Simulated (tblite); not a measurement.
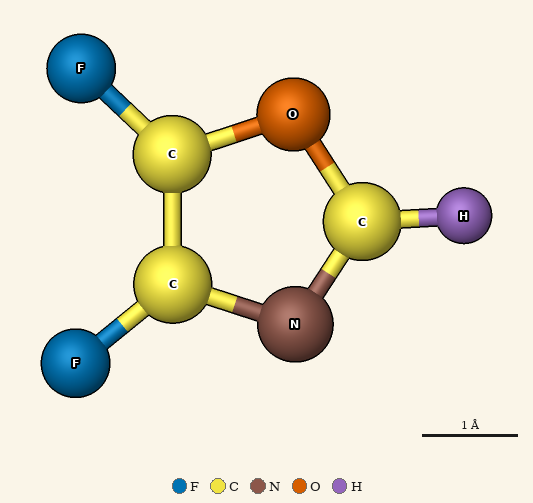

**Figure 1.** The structure as given in the input (ball-and-stick view, seen on its broad side).

## C3HF2NO: molecular dynamics

The run: molecular dynamics of C3HF2NO. Method and program: GFN2-xTB Langevin dynamics, gas phase (tblite 0.8.0).

**Log**
```
t/fs     T/K      E/eV
    0.0   234.1   -635.79146
   25.0   162.1   -635.61579
   50.0   171.0   -635.66318
   75.0   234.5   -635.67845
  100.0   158.1   -635.60496
  125.0   126.9   -635.55553
  150.0   136.8   -635.55201
  175.0   197.5   -635.63018
  200.0   258.7   -635.66059
  225.0   234.8   -635.58198
  250.0   174.3   -635.53525
  275.0   295.8   -635.63460
  300.0   245.3   -635.59483
  325.0   288.9   -635.58346
  350.0   353.2   -635.61877
  375.0   373.6   -635.60998
  400.0   413.1   -635.54837
  425.0   370.1   -635.55021
  450.0   362.6   -635.60899
  475.0   277.7   -635.59353
  500.0   361.1   -635.67765
  525.0   263.1   -635.53022
  550.0   360.9   -635.53475
  575.0   420.9   -635.55048
  600.0   360.7   -635.38929
  625.0   282.8   -635.36945
  650.0   329.4   -635.46549
  675.0   501.5   -635.49273
  700.0   528.3   -635.49278
  725.0   310.9   -635.44714
  750.0   370.6   -635.54267
  775.0   409.0   -635.62451
  800.0   229.2   -635.47763
  825.0   277.8   -635.51718
  850.0   376.7   -635.49643
  875.0   372.6   -635.46676
  900.0   452.8   -635.61492
  925.0   415.4   -635.60288
  950.0   262.6   -635.47569
  975.0   327.9   -635.60275
 1000.0   318.5   -635.52902
```

**Trajectory as extended XYZ (Å, eV, eV/Å), 12 of the 41 frames kept, from step=0 to step=40**
```
8
Properties=species:S:1:pos:R:3:forces:R:3 step=0 time_fs=0.0 energy=-635.79146 temperature=234.1
F    -1.7601   -1.4471    0.3459   -0.0013   0.0004  -0.0005
C    -0.7185   -0.6596    0.1657    0.0014  -0.0016   0.0001
N     0.5625   -1.1040    0.2481    0.0014   0.0003   0.0014
C     1.2919   -0.0642    0.0172    0.0008  -0.0012   0.0000
O     0.5932    1.0553   -0.2164    0.0012  -0.0015   0.0013
C    -0.6929    0.6757   -0.1216    0.0006  -0.0001  -0.0007
F    -1.6286    1.5841   -0.3075   -0.0020   0.0023  -0.0003
H     2.3616   -0.0309   -0.0005   -0.0022   0.0015  -0.0012
8
Properties=species:S:1:pos:R:3:forces:R:3 step=4 time_fs=100.0 energy=-635.60496 temperature=158.1
F    -1.7604   -1.5042    0.0291   -0.4344  -0.4341  -0.1390
C    -0.7590   -0.6747    0.1018    1.1608  -0.6248   0.0092
N     0.5526   -1.1184    0.3391   -1.6825   1.0735  -0.2708
C     1.2189   -0.0128    0.3767    0.4700  -0.5711   0.6403
O     0.5320    1.0984    0.1914   -1.1502  -0.0063  -0.4282
C    -0.7716    0.6700   -0.0494    0.8872   1.3708   0.7455
F    -1.6959    1.6439   -0.1266    0.6981  -1.0067  -0.1466
H     2.2343    0.0221    0.7321    0.0510   0.1987  -0.4104
8
Properties=species:S:1:pos:R:3:forces:R:3 step=7 time_fs=175.0 energy=-635.63018 temperature=197.5
F    -1.7399   -1.5519   -0.1786    0.7993   0.6912   0.3887
C    -0.7442   -0.6805    0.0597   -0.1755  -0.3730  -0.3224
N     0.5369   -1.0472    0.2986    0.9496   0.2769   0.2821
C     1.2192    0.0555    0.3813   -0.1438   0.8302  -0.4263
O     0.4577    1.1892    0.1687    0.4461  -1.3610   0.3913
C    -0.7518    0.6803   -0.0013   -1.5130   0.6919  -0.7149
F    -1.7479    1.5015   -0.3261    0.2851  -0.0630   0.2669
H     2.2828    0.2862    0.4735   -0.6478  -0.6931   0.1347
8
Properties=species:S:1:pos:R:3:forces:R:3 step=11 time_fs=275.0 energy=-635.63460 temperature=295.8
F    -1.7510   -1.7301   -0.2777    0.7690   0.6505   0.1908
C    -0.7493   -0.8601   -0.0314   -2.0451  -0.7663  -0.6879
N     0.4955   -1.2488    0.2185    1.0560   0.1801   0.0597
C     1.1531   -0.1369    0.3441   -0.3127   0.2020   0.9430
O     0.3979    0.9744    0.2725   -0.1505  -0.5519  -0.4293
C    -0.8210    0.4999   -0.0271   -0.4494   1.0186   0.1453
F    -1.7896    1.4002   -0.1830    0.2946  -0.5238  -0.0075
H     2.0861    0.0103    0.8160    0.8381  -0.2091  -0.2142
8
Properties=species:S:1:pos:R:3:forces:R:3 step=15 time_fs=375.0 energy=-635.60998 temperature=373.6
F    -1.8960   -1.7068   -0.1990   -0.0203   0.4822   0.0026
C    -0.8628   -0.8856   -0.1106    0.8879  -0.2505   0.1836
N     0.4130   -1.3908   -0.1621   -0.3627   1.2151   0.1098
C     1.1580   -0.3433   -0.0036    0.7974   0.1020  -0.5566
O     0.4989    0.8466    0.1216    0.7911  -0.7711   0.0695
C    -0.7587    0.4807    0.0695   -2.6425  -0.8940   0.1757
F    -1.8046    1.2938    0.3068    1.0411   0.0206  -0.2670
H     2.2386   -0.3402   -0.1209   -0.4920   0.0958   0.2825
8
Properties=species:S:1:pos:R:3:forces:R:3 step=18 time_fs=450.0 energy=-635.60899 temperature=362.6
F    -1.9614   -1.6782   -0.2772   -1.7133  -1.0343  -0.0529
C    -0.9229   -0.9313   -0.3795   -0.1919  -0.0974   0.2528
N     0.2447   -1.4243   -0.7864    1.2197   0.5306  -0.3343
C     1.0517   -0.4108   -0.6575    1.3794  -0.7537   0.2388
O     0.5078    0.6662   -0.0961    0.4070   0.4221  -0.5996
C    -0.7758    0.3419    0.0531   -0.2099   0.6144  -0.0388
F    -1.6444    1.2988    0.2928   -0.1591   0.2130   0.4512
H     2.1300   -0.4434   -0.8405   -0.7321   0.1052   0.0829
8
Properties=species:S:1:pos:R:3:forces:R:3 step=22 time_fs=550.0 energy=-635.53475 temperature=360.9
F    -2.3387   -1.4035   -0.5942    0.7290  -0.4534  -0.1757
C    -1.0708   -1.0012   -0.5554    0.5683   0.6415   0.2395
N     0.0748   -1.5893   -1.0388    0.2359   0.9329   0.3137
C     1.0217   -0.7223   -0.7737    0.0939   0.0855  -0.9286
O     0.6479    0.4342   -0.1833   -1.9958  -1.6221  -0.1617
C    -0.7064    0.2075   -0.0325    0.9638   0.5195   0.0501
F    -1.4126    1.1227    0.5731   -0.2489   0.4796   0.2585
H     2.0215   -0.6827   -1.2002   -0.3461  -0.5835   0.4042
8
Properties=species:S:1:pos:R:3:forces:R:3 step=25 time_fs=625.0 energy=-635.36945 temperature=282.8
F    -2.3549   -1.3831   -0.5842    0.4143   0.0829   0.1000
C    -1.0995   -0.9654   -0.5204   -0.3176  -0.3794  -0.9790
N    -0.0988   -1.4431   -1.3204   -1.0394  -1.8912  -0.4849
C     0.9499   -0.8245   -0.9904    3.1732   1.1666  -1.9574
O     0.7879    0.1690   -0.1265   -1.0521  -0.7158  -0.1516
C    -0.5432    0.0553    0.1276    1.1250   2.2651   1.7199
F    -0.8954    1.0402    0.9215   -1.0114   0.0980   0.6215
H     1.9033   -0.7687   -1.6066   -1.2921  -0.6262   1.1316
8
Properties=species:S:1:pos:R:3:forces:R:3 step=29 time_fs=725.0 energy=-635.44714 temperature=310.9
F    -2.2614   -1.2127   -0.2644    0.5497   0.4550   0.6361
C    -0.9605   -0.9062   -0.3095   -2.1102  -1.7085  -2.2580
N    -0.2731   -1.4669   -1.3532    1.1369   0.7142   0.9155
C     0.9308   -0.9515   -1.2048   -1.7873  -2.0792  -1.3398
O     1.0550   -0.1638   -0.1938    0.8388   1.7583   1.2482
C    -0.1610   -0.0816    0.3624   -0.3768   1.6385   1.3985
F    -0.5019    0.8862    1.2449    0.8552  -0.9322  -0.4160
H     1.6901   -1.2634   -1.8645    0.8938   0.1539  -0.1844
8
Properties=species:S:1:pos:R:3:forces:R:3 step=33 time_fs=825.0 energy=-635.51718 temperature=277.8
F    -2.3344   -0.6622   -0.0184   -0.6266  -0.4501  -0.0354
C    -1.0386   -0.7934   -0.1415   -0.4410  -0.0156  -0.8621
N    -0.4297   -1.5316   -1.1251   -0.4431   0.1526   0.0548
C     0.8120   -1.2349   -1.0447    0.7861   0.8902   1.9347
O     1.0783   -0.3461   -0.0152   -0.1249  -0.0948  -0.2996
C    -0.1274   -0.0410    0.5057    0.9430   0.7038   1.5571
F    -0.2316    0.7352    1.6331    0.3460  -1.0017  -1.7778
H     1.7342   -1.6220   -1.4319   -0.4395  -0.1844  -0.5717
8
Properties=species:S:1:pos:R:3:forces:R:3 step=36 time_fs=900.0 energy=-635.61492 temperature=452.8
F    -2.6009   -0.4421    0.0851   -0.1847   0.4254   0.0213
C    -1.3125   -0.4798   -0.1403    1.5095  -0.5041  -0.0498
N    -0.7855   -1.2321   -1.1463    1.0351  -0.5322   0.0628
C     0.5209   -1.2627   -0.9698   -1.7904   0.4606   0.1866
O     0.9151   -0.5230    0.0857   -0.4611  -0.7183  -0.7774
C    -0.2316   -0.0678    0.6037    0.1211   0.5154   0.4899
F    -0.0222    0.7139    1.6477   -0.5223   0.1696   0.2189
H     1.1739   -1.8942   -1.5231    0.2928   0.1837  -0.1523
8
Properties=species:S:1:pos:R:3:forces:R:3 step=40 time_fs=1000.0 energy=-635.52902 temperature=318.5
F    -2.7388   -0.2937    0.2671   -0.7219   0.3678  -0.4540
C    -1.4916   -0.4640   -0.1051   -0.5282   1.0146   1.9671
N    -1.0853   -1.1021   -1.1777   -1.0252  -1.2103  -1.5221
C     0.1656   -1.3192   -1.0260    0.7956  -0.4511   0.0961
O     0.6307   -0.8025    0.1256    0.7746   0.0466  -0.1143
C    -0.4307   -0.2214    0.7278    0.8136  -0.3530  -0.5258
F    -0.1966    0.5151    1.7948   -0.1767  -0.2119   0.0149
H     0.7108   -2.0041   -1.6805    0.0683   0.7973   0.5382
```

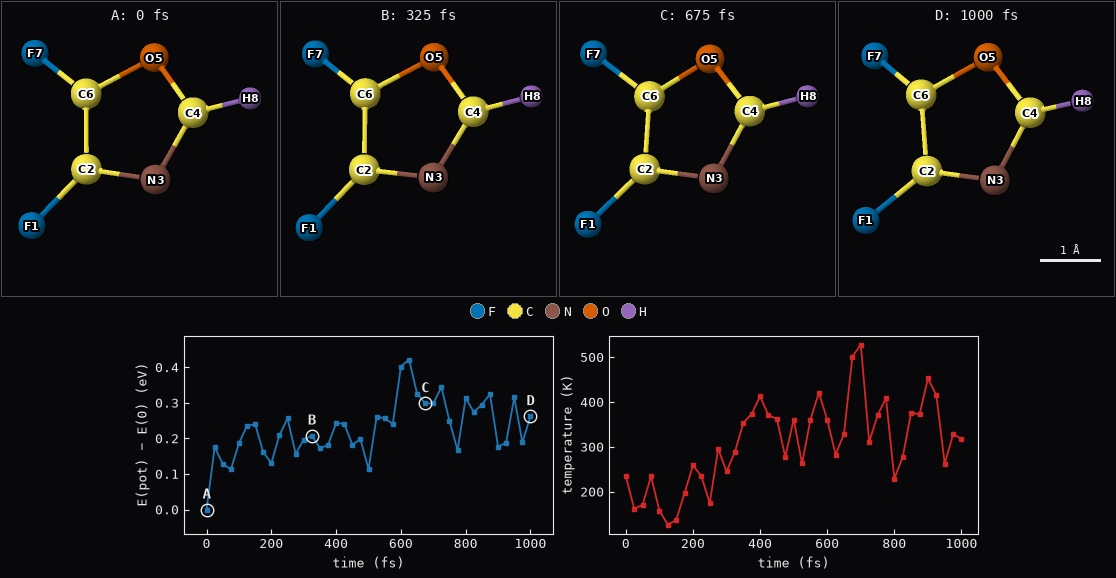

**Figure 2.** Frames of the molecular dynamics (ball-and-stick, seen at a tilt) above the curves, on which the letters mark them. The trajectory kept here has 41 frames over 1000 fs. The temperature starts at 234 K, ranges from 127 to 528 K and averages 359 K over the second half. The potential energy ends 0.262 eV above its first value. After an unweighted best fit of the last frame on the first, the root-mean-square displacement is 0.10 Å.

This output came from the following input.

**Input file**
```
{"job": {"kind": "md", "xc": "GFN2-xTB", "basis": "xTB", "temperature": 300, "steps": 2000, "every": 50}, "charge": 0, "multiplicity": 1}
F     -1.760134    -1.447133     0.345887
C     -0.718468    -0.659550     0.165693
N      0.562453    -1.103995     0.248078
C      1.291905    -0.064186     0.017197
O      0.593239     1.055335    -0.216426
C     -0.692928     0.675674    -0.121595
F     -1.628632     1.584124    -0.307463
H      2.361623    -0.030857    -0.000457
```

The first line tells a small driver script what to run in tblite; the rest is the geometry in Å.

Command:
```bash
OMP_NUM_THREADS=1 python <driver script> task.json out
```

**Summary**

| quantity | value |
| --- | --- |
| outcome | finished |
| mean temperature over the second half | 359 K |
| trajectory | 41 frames kept, 1000 fs |
| hardware | 1 CPU thread, shared host |
| wall time | 21 s |
| peak memory | 0.18 GiB |

Hardware: one thread of Intel Xeon at 2.5 GHz. The machine was shared with other jobs.
